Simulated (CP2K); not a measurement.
# NEXAFS of fluoroethylene carbonate from linear-response TDDFT

Wanted: line positions and strengths at the C K edge of fluoroethylene carbonate.

Method: linear-response TDDFT with core-valence separation, all-electron GAPW, in CP2K 2026.2.

## (1) Set-up

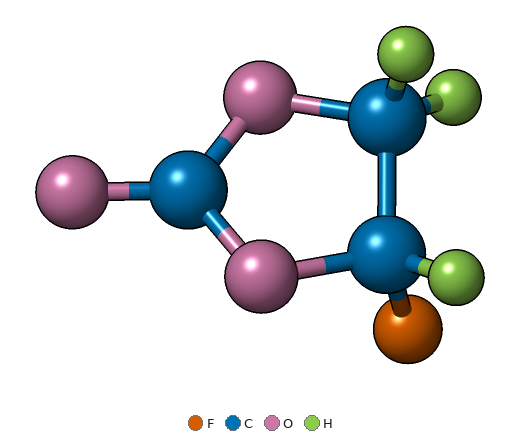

The starting structure, seen tilted (fluorine orange, carbon blue, oxygen pink, hydrogen green).

Bond lengths: F1–C2 1.356 Å, C2–C3 1.493 Å, C3–O4 1.417 Å, O4–C5 1.367 Å, C5–O6 1.219 Å, C2–O7 1.404 Å, C5–O7 1.363 Å, C2–H8 1.093 Å, C3–H9 1.093 Å, C3–H10 1.095 Å. Angles: F1–C2–C3 110.4°, F1–C2–O7 107.5°, F1–C2–H8 108.9°, C3–C2–O7 104.1°, C3–C2–H8 113.6°, O7–C2–H8 112.2°, C2–C3–O4 102.7°, C2–C3–H9 112.8°, C2–C3–H10 112.6°, O4–C3–H9 110.3°, O4–C3–H10 108.1°, H9–C3–H10 109.9°, C3–O4–C5 106.6°, O4–C5–O6 124.1°.

## (2) Relaxing the start structure

The start structure is a rough guess, built from the bonding pattern.

run.inp

```
&GLOBAL
  PROJECT mol
  RUN_TYPE GEO_OPT
  PRINT_LEVEL LOW
  PREFERRED_DIAG_LIBRARY SCALAPACK
&END GLOBAL
&MOTION
  &GEO_OPT
    OPTIMIZER BFGS
    MAX_ITER 60
    MAX_FORCE 6.0E-4
    MAX_DR 6.0E-3
    RMS_DR 3.0E-3
  &END GEO_OPT
&END MOTION
&FORCE_EVAL
  &DFT
    BASIS_SET_FILE_NAME BASIS_MOLOPT_UZH
    POTENTIAL_FILE_NAME POTENTIAL_UZH
    CHARGE 0
    &MGRID
      CUTOFF 320
      REL_CUTOFF 40
    &END MGRID
    &SCF
      EPS_SCF 1.0E-6
      MAX_SCF 60
    &END SCF
    &XC
      &XC_FUNCTIONAL PBE
      &END XC_FUNCTIONAL
    &END XC
  &END DFT
  &SUBSYS
    &CELL
      ABC 12 12 12
      PERIODIC XYZ
    &END CELL
    &TOPOLOGY
      &CENTER_COORDINATES
      &END CENTER_COORDINATES
    &END TOPOLOGY
    &COORD
      F    -1.070800    1.175500   -1.040900
      C    -0.561000    0.761300    0.145500
      C    -0.619400   -0.727300    0.245100
      O     0.573000   -1.131200   -0.406000
      C     1.423900   -0.061700   -0.363100
      O     2.596600   -0.108700   -0.692900
      O     0.813400    1.049600    0.137300
      H    -1.086000    1.275200    0.954800
      H    -1.490700   -1.151900   -0.260000
      H    -0.579000   -1.080800    1.280300
    &END COORD
    &KIND F
      BASIS_SET TZV2P-MOLOPT-PBE-GTH-q7
      POTENTIAL GTH-PBE-q7
    &END KIND
    &KIND C
      BASIS_SET TZV2P-MOLOPT-PBE-GTH-q4
      POTENTIAL GTH-PBE-q4
    &END KIND
    &KIND O
      BASIS_SET TZV2P-MOLOPT-PBE-GTH-q6
      POTENTIAL GTH-PBE-q6
    &END KIND
    &KIND H
      BASIS_SET TZV2P-MOLOPT-PBE-GTH-q1
      POTENTIAL GTH-PBE-q1
    &END KIND
  &END SUBSYS
&END FORCE_EVAL
```

Run with:

```
OMP_NUM_THREADS=2 cp2k.psmp -i run.inp -o run.out
```

Numbers of over 12 decimals in the logs are rounded to 6 here.

The program printed:

```text
 [... set-up and first SCF ...]
    16 DIIS/Diag.  0.19E-05    1.1     0.00000079       -91.1608337982 -3.96E-12
  *** SCF run converged in    16 steps ***
  Electronic density on regular grids:        -39.9999998250        0.0000001750
  Core density on regular grids:               39.9999999983       -0.0000000017
  Total charge density on r-space grids:        0.0000001734
  Total charge density g-space grids:           0.0000001734
  Overlap energy of the core charge distribution:               1.27531e-06
[...]
Total charge density on r-space grids:        0.0000016020
  Total charge density g-space grids:           0.0000016020
  Overlap energy of the core charge distribution:               1.49203e-06
  Self energy of the core charge distribution:               -233.192341
  Core Hamiltonian energy:                                     67.601036
  Hartree energy:                                              95.870393
  Exchange-correlation energy:                                -21.446462
  Total energy:                                               -91.167373
 ENERGY| Total FORCE_EVAL ( QS ) energy [hartree]            -91.167373
```

Elapsed: 8.4 min, on 2 threads of Arm Neoverse V1, shared host; peak memory 1 GiB.

The optimisation converged. Bond lengths (Å): F1–C2 1.403, C2–C3 1.523, C2–O7 1.414, C3–O4 1.446, O4–C5 1.367, C5–O6 1.196, C5–O7 1.403, C–H 1.094 to 1.099.

## (3) C K edge, PBEh(45%), aug-cc-pVDZ

One atom of each bonding pattern is excited: C2 (bonded to C, F, O and H), C3 (bonded to C, O and 2 H) and C5 (bonded to 3 O).

run.inp

```
&GLOBAL
  PROJECT mol
  RUN_TYPE ENERGY
  PRINT_LEVEL LOW
  PREFERRED_DIAG_LIBRARY SCALAPACK
&END GLOBAL
&FORCE_EVAL
  &DFT
    BASIS_SET_FILE_NAME EMSL_BASIS_SETS
    POTENTIAL_FILE_NAME POTENTIAL
    AUTO_BASIS RI_XAS MEDIUM
    CHARGE 0
    &MGRID
      CUTOFF 300
      REL_CUTOFF 50
      NGRIDS 5
    &END MGRID
    &QS
      METHOD GAPW
    &END QS
    &POISSON
      PERIODIC NONE
      PSOLVER WAVELET
    &END POISSON
    &SCF
      SCF_GUESS ATOMIC
      EPS_SCF 1.0E-07
      MAX_SCF 60
    &END SCF
    &XC
      &XC_FUNCTIONAL
        &HYB_GGA_XC_PBEH
          _BETA 0.45
        &END HYB_GGA_XC_PBEH
      &END XC_FUNCTIONAL
      &HF
        FRACTION 0.45
        &MEMORY
          MAX_MEMORY 3600
        &END MEMORY
      &END HF
    &END XC
    &XAS_TDP
      &DONOR_STATES
        DEFINE_EXCITED BY_INDEX
        ATOM_LIST 2 3 5
        STATE_TYPES 1s 1s 1s
        N_SEARCH 7
        LOCALIZE
      &END DONOR_STATES
      TAMM_DANCOFF T
      N_EXCITED 30
      GRID C 150 200
      &KERNEL
        RI_REGION 3
        &XC_FUNCTIONAL
          &HYB_GGA_XC_PBEH
            _BETA 0.45
          &END HYB_GGA_XC_PBEH
        &END XC_FUNCTIONAL
        &EXACT_EXCHANGE
          FRACTION 0.45
        &END EXACT_EXCHANGE
      &END KERNEL
    &END XAS_TDP
    &LOCALIZE
    &END LOCALIZE
  &END DFT
  &SUBSYS
    &CELL
      ABC 13 13 13
      PERIODIC NONE
    &END CELL
    &TOPOLOGY
      &CENTER_COORDINATES
      &END CENTER_COORDINATES
    &END TOPOLOGY
    &COORD
      F    -1.136066    1.174984   -1.060594
      C    -0.581248    0.762982    0.160665
      C    -0.624768   -0.756849    0.243516
      O     0.636653   -1.141284   -0.348794
      C     1.472815   -0.060477   -0.344932
      O     2.613026   -0.066870   -0.706824
      O     0.800206    1.063495    0.158791
      H    -1.075339    1.322414    0.962362
      H    -1.441964   -1.183612   -0.346168
      H    -0.663317   -1.114784    1.281977
    &END COORD
    &KIND F
      BASIS_SET aug-cc-pVDZ
      POTENTIAL ALL
    &END KIND
    &KIND C
      BASIS_SET aug-cc-pVDZ
      POTENTIAL ALL
    &END KIND
    &KIND O
      BASIS_SET aug-cc-pVDZ
      POTENTIAL ALL
    &END KIND
    &KIND H
      BASIS_SET aug-cc-pVDZ
      POTENTIAL ALL
    &END KIND
  &END SUBSYS
&END FORCE_EVAL
```

The program printed:

```text
[banner, memory and clock lines left out]
 [... set-up lines ...]
 [... banner ...]
 TOTAL NUMBERS AND MAXIMUM NUMBERS
  Total number of            - Atomic kinds:                                   4
                             - Atoms:                                         10
                             - Shell sets:                                    71
                             - Shells:                                        78
                             - Primitive Cartesian functions:                140
                             - Cartesian basis functions:                    202
                             - Spherical basis functions:                    188
  Maximum angular momentum of the orbital basis functions:                     2
 SCF PARAMETERS         Density guess:                                    ATOMIC
                        max_scf:                                              60
                        max_scf_history:                                       0
                        max_diis:                                              4
                        eps_scf:                                        1.00E-07
                        eps_scf_history:                                0.00E+00
                        eps_diis:                                       1.00E-01
                        eps_eigval:                                     1.00E-05
                        level_shift [a.u.]:                             0.000000
                        Mixing method:                           DIRECT_P_MIXING
                        No outer SCF
 Extrapolation method: initial_guess
 Number of electrons:                                                         54
 Number of occupied orbitals:                                                 27
 Number of molecular orbitals:                                                27
 Number of orbital functions:                                                188
 Number of independent orbital functions:                                    188
 SCF WAVEFUNCTION OPTIMIZATION
  Step     Update method      Time    Convergence         Total energy    Change
     1 P_Mix/Diag. 0.40E+00   16.6     0.40877601      -442.9650573088 -4.43E+02
     2 P_Mix/Diag. 0.40E+00    3.0     0.24756474      -442.0697188226  8.95E-01
     3 P_Mix/Diag. 0.40E+00    3.0     0.15740471      -441.6651313276  4.05E-01
     4 P_Mix/Diag. 0.40E+00    3.0     0.09928132      -441.4724095817  1.93E-01
     5 DIIS/Diag.  0.80E-02    3.1     0.06981005      -441.3753395361  9.71E-02
     6 DIIS/Diag.  0.39E-02    3.0     0.00268928      -441.2572921675  1.18E-01
     7 DIIS/Diag.  0.18E-02    3.1     0.00109023      -441.2573274974 -3.53E-05
     8 DIIS/Diag.  0.20E-02    3.1     0.00133555      -441.2573309347 -3.44E-06
     9 DIIS/Diag.  0.55E-03    3.1     0.00020468      -441.2573365423 -5.61E-06
    10 DIIS/Diag.  0.23E-03    3.0     0.00012559      -441.2573367287 -1.86E-07
    11 DIIS/Diag.  0.13E-03    3.0     0.00004814      -441.2573367610 -3.23E-08
    12 DIIS/Diag.  0.53E-04    3.1     0.00002420      -441.2573367665 -5.51E-09
    13 DIIS/Diag.  0.12E-04    3.1     0.00000609      -441.2573367681 -1.61E-09
    14 DIIS/Diag.  0.45E-05    3.1     0.00000183      -441.2573367682 -1.03E-10
    15 DIIS/Diag.  0.22E-05    3.1     0.00000099      -441.2573367683 -1.13E-11
    16 DIIS/Diag.  0.16E-05    3.1     0.00000050      -441.2573367683 -2.27E-12
    17 DIIS/Diag.  0.48E-06    3.1     0.00000020      -441.2573367683 -1.48E-12
    18 DIIS/Diag.  0.23E-06    3.1     0.00000010      -441.2573367683  1.71E-13
  *** SCF run converged in    18 steps ***
  Electronic density on regular grids:        -39.8113636638       14.1886363362
  Core density on regular grids:               54.0000000000        0.0000000000
  Hard and soft densities (Lebedev):         -224.8220664706     -210.6334305883
  Total Rho_soft + Rho1_hard - Rho1_soft      -53.9999995460
  Total charge density (r-space):               0.0000004540
  Total Rho_soft + Rho0_soft (g-space):         0.0000002737
  Overlap energy of the core charge distribution:               5.03701e-06
  Self energy of the core charge distribution:               -414.863412
  Core Hamiltonian energy:                                    -44.913288
  Hartree energy:                                             120.598556
  Exchange-correlation energy:                                -12.270512
  Hartree-Fock Exchange energy:                               -23.090821
  GAPW| Exc from hard and soft atomic rho1:                   -17.781930
  GAPW| local Eh = 1 center integrals:                        -48.935935
  Total energy:                                              -441.257337
  !===========================================================================!
  !                              XAS TDP                                      !
  !    Starting TDDFPT driven X-rays absorption spectroscopy calculations     !
  !===========================================================================!
  # Create and initialize the XAS_TDP environment
 LOCALIZE| The spread relative to a set of orbitals is computed
 LOCALIZE| Orbitals to be localized: Those with index between          1 and        7
 LOCALIZE| Spread defined by the Berry phase operator
 LOCALIZE| Optimal unitary transformation generated by Jacobi algorithm
  XAS_TDP| Reference calculation: Restricted Closed-Shell Kohn-Sham
  XAS_TDP| Tamm-Dancoff Approximation (TDA): On
  XAS_TDP| Transition Dipole Representation: VELOCITY
  XAS_TDP| EPS_PGF_XAS: 1.0E-05 (= EPS_PGF_ORB)
  XAS_TDP| EPS_FILTER: 1.0E-10
  XAS_TDP| Radial Grid(s) Info: Kind,  na,  nr
                                   C, 150, 200
  XAS_TDP| RI Region's Radius:  3.00 Ang
  XAS_TDP| XC Kernel Functional(s) used for the kernel:
 [... set-up lines ...]
  XAS_TDP| Exact Exchange Kernel: Yes
  EXACT_EXCHANGE| Scale: 0.450
  EXACT_EXCHANGE| Potential : Coulomb
  EXACT_EXCHANGE| EPS_SCREENING: 1.0E-08
  XAS_TDP| Overlap matrix occupation:  1.00
  # Localizing core orbitals for better identification
    Spread Functional     sum_in -w_i ln(|z_in|^2)    sum_in w_i(1-|z_in|^2)
                          sum_in w_i(1-|z_in|^2)/n
    Initial Spread (Berry) :                 0.4977320213        0.4973026960
                                             0.0710432423
    Localization by iterative Jacobi rotation
    Localization  for spin   1 converged in      2 iterations
    Spread Functional     sum_in -w_i ln(|z_in|^2)    sum_in w_i(1-|z_in|^2)
                          sum_in w_i(1-|z_in|^2)/n
    Total Spread (Berry) :                   0.4973357330        0.4969069608
                                             0.0709867087
  # Diagonalize localized MOs wrt the KS matrix in the subspace of each excited
    atom for better donor state identification.
  # Assign the relevant subset of the    7  lowest energy MOs to excited atoms
                    Associated    Associated        Distance to   MO spread (Ang^2)
  Spin  MO index    atom index     atom kind    MO center (Ang)   -w_i ln(|z_ij|^2)
     1         5             5             C          3.309E-05           2.754E-02
     1         6             2             C          1.330E-04           2.753E-02
     1         7             3             C          9.923E-05           2.755E-02
  # Integrating the xc kernel on the atomic grids ...
      Excited atom, natoms in RI_REGION:
                 2                    9
                 3                    9
                 5                    8
  # Computing the RI 3-center Coulomb integrals ...
  # Computing the RI 3-center Exchange integrals for batch    1(/   2) of 2 atoms of kind: C
  # Start of calculations for donor state of type 1s for atom   3 of kind C
    The following localized MO(s) have been associated with the donor state(s)
    based on the overlap with the components of a minimal STO basis:
                                             Spin   MO index     overlap(sum)
                                                1          7          0.99364
    The next best overlap for spin 1 is 0.00000 for MO with index    1
    Mulliken population analysis retricted to the associated MO(s) yields:
                                                  Spin  MO index     charge
                                                     1         7      0.994
    Calculations done:
    First singlet XAS excitation energy (eV):                285.168857
  # Start of calculations for donor state of type 1s for atom   5 of kind C
    The following localized MO(s) have been associated with the donor state(s)
    based on the overlap with the components of a minimal STO basis:
                                             Spin   MO index     overlap(sum)
                                                1          5          1.00399
    The next best overlap for spin 1 is 0.00000 for MO with index    1
    Mulliken population analysis retricted to the associated MO(s) yields:
                                                  Spin  MO index     charge
                                                     1         5      1.005
    Calculations done:
    First singlet XAS excitation energy (eV):                285.169365
  # Computing the RI 3-center Exchange integrals for batch    2(/   2) of 1 atoms of kind: C
  # Start of calculations for donor state of type 1s for atom   2 of kind C
    The following localized MO(s) have been associated with the donor state(s)
    based on the overlap with the components of a minimal STO basis:
                                             Spin   MO index     overlap(sum)
                                                1          6          0.99378
    The next best overlap for spin 1 is 0.00000 for MO with index    1
    Mulliken population analysis retricted to the associated MO(s) yields:
                                                  Spin  MO index     charge
                                                     1         6      0.994
    Calculations done:
    First singlet XAS excitation energy (eV):                287.105782
  !===========================================================================!
  !     End of TDDFPT driven X-rays absorption spectroscopy calculations      !
  !===========================================================================!
 ENERGY| Total FORCE_EVAL ( QS ) energy [hartree]           -441.257337
```

Elapsed: 85 s, on 2 threads; peak memory 1.9 GiB; 2.5 min of CPU time.

188 basis functions. The leading line of an atom is its first one with 35 % of the strongest within 2.5 eV of its lowest line over the strength cut. The first lines with a strength over 0.0015, states within 0.01 eV together:

```tsv
atom	energy (eV)	states	strength, one atom
C2 (bonded to C, F, O and H)	287.11	1	0.0681
	287.73	1	0.0422
	288.36	1	0.0183
	289.25	1	0.0056
	289.50	1	0.0024
	289.81	1	0.0036
	290.36	1	0.0104
C3 (bonded to C, O and 2 H)	285.17	1	0.0465
	286.06	1	0.0141
	286.63	1	0.0272
	287.19	1	0.0042
	287.78	1	0.0039
	288.16	1	0.0094
	288.65	1	0.0111
C5 (bonded to 3 O)	285.17	1	0.0830
	289.29	1	0.0044
	290.75	1	0.0335
	290.77	1	0.0079
	290.93	1	0.0057
	291.32	1	0.0094
	291.67	1	0.0083
```

On this uncorrected scale the thresholds (GW2X ionisation energy less its shift, from the run below) lie at C2 290.8, C3 288.8 and C5 291.6 eV; lines above them are discretised continuum.

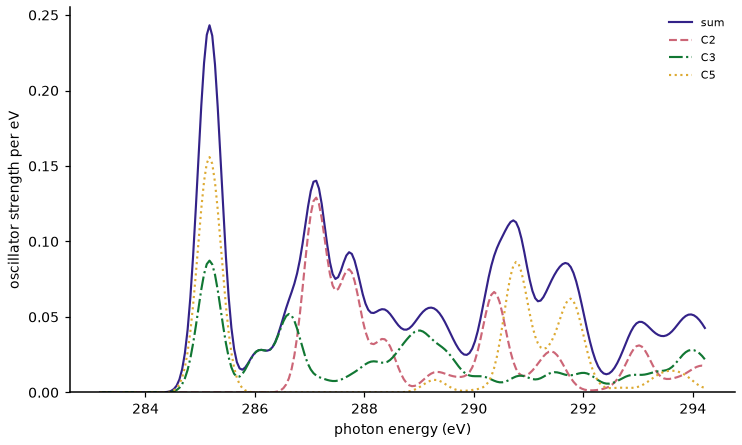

The C K spectrum of all atoms, Gaussian full width 0.5 eV.

(Continued in part 2 of 3.)

[Banner, clock and machine lines of the logs are left out without a mark of their own.]

[Logs are printed without paths, hosts, clocks, repeated set-up lines and the standing remarks that a program may print on its own settings, such as how far it seeks lower states.]

[Hosts, paths, dates, database ids (printed as entryN), source tags and the programs' standing remarks are cut or masked in the printed files.]
